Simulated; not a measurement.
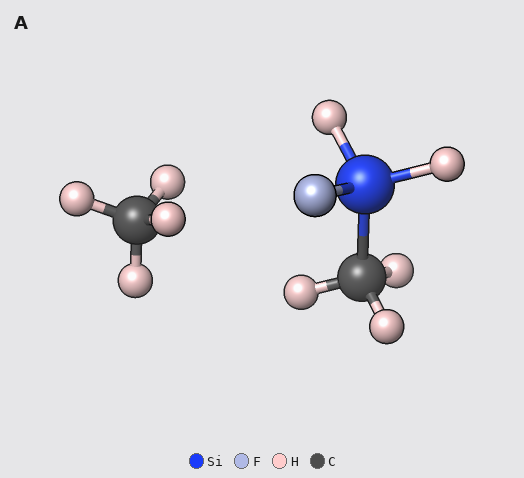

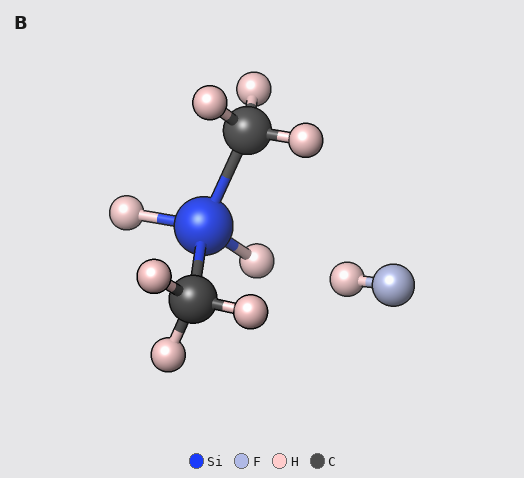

2 stationary structures of one formula. Geometries: PBE0-D4/def2-TZVP. Electronic energies: CCSD(T)/CBS (MP2 limit from def2-TZVPP and def2-QZVPP plus CCSD(T) − MP2), without zero-point energy. No frequency run is at hand to confirm each as a minimum. Each is one conformer, not always the lowest.

Question: Which structure is the most stable?

Answer: A is lowest; B lies 1.403 eV above it (a minimum).
